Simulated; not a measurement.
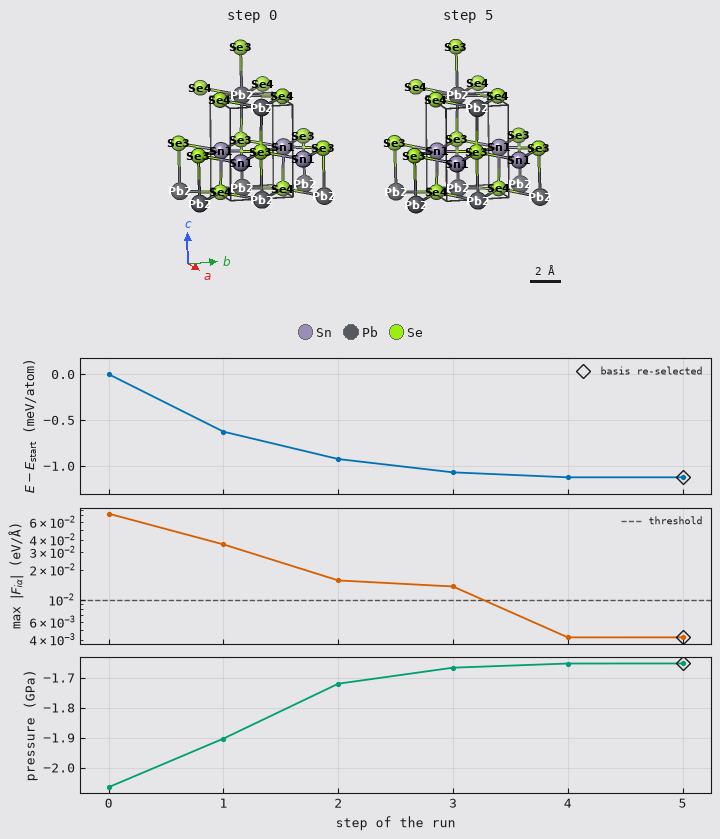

First and last geometry of a relaxation of crystalline SnPbSe$_{2}$ (a generated structure, set up in Pm), with the history of the run. Style: ball-and-stick. Shown: the cell of the calculation, slightly off an axis.

Method: DFT PBE, scalar-relativistic, plane waves, PAW. Set-up: plane-wave cutoff 420 eV; k-point mesh 8 × 8 × 6; occupations gaussian; smearing width 0.01 eV; no spin polarisation; cell relaxed at fixed volume; force threshold 0.01 eV/Å; at most 30 steps.

What do the curves and the structures tell?

Answer. It converged. After 4 accepted moves (5 points after the start) the energy has fallen by 1.1 meV per atom. The largest force component goes from 0.073 to 0.0042 eV/Å. The pressure goes from −2.06 to −1.65 GPa. The SCF was repeated once at an unchanged geometry on a basis and grid sized afresh for the cell, which shifted the energy by less than 0.05 meV per atom at most. Pb2 moves most relative to the cell: 0.040 Å along [2 0 −1]. By element the largest moves are Pb 0.040 Å, Se 0.035 Å, Sn 0.026 Å. The drawn cell changes at constant volume: a 4.485 → 4.500 Å (+0.3 %), b 4.404 → 4.385 Å (−0.4 %), c 6.318 → 6.327 Å (+0.1 %), β 91.1° → 91.9°. Some distances before and after: Pb2–Se3 3.252 → 3.308 Å, Pb2–Se4 3.212 → 3.256 Å, Sn1–Se3 3.367 → 3.406 Å, Pb2–Se4 (another image) 3.089 → 3.051 Å. Bond angles that change, for instance: Se3–Pb2–Se3 172.1° → 169.9°, Pb2–Se3–Pb2 172.1° → 169.9°, Se3–Pb2–Se4 82.7° → 80.6°. The space group stays Pm (No. 6). Cost: 2.4 min on 1 thread of Intel(R) Xeon(R) 6975P-C (Granite Rapids), on a shared host, peak memory 0.73 GiB.

```json
{"step": "0", "E − E(0), meV/atom": "0.00", "largest force component, eV/Å": "0.0728", "pressure, GPa": "-2.06", "note": ""}
{"step": "1", "E − E(0), meV/atom": "-0.63", "largest force component, eV/Å": "0.0359", "pressure, GPa": "-1.90", "note": ""}
{"step": "2", "E − E(0), meV/atom": "-0.92", "largest force component, eV/Å": "0.0156", "pressure, GPa": "-1.72", "note": ""}
{"step": "3", "E − E(0), meV/atom": "-1.07", "largest force component, eV/Å": "0.0136", "pressure, GPa": "-1.67", "note": ""}
{"step": "4", "E − E(0), meV/atom": "-1.12", "largest force component, eV/Å": "0.0042", "pressure, GPa": "-1.65", "note": ""}
{"step": "5", "E − E(0), meV/atom": "-1.12", "largest force component, eV/Å": "0.0042", "pressure, GPa": "-1.65", "note": "same geometry, new basis"}
```
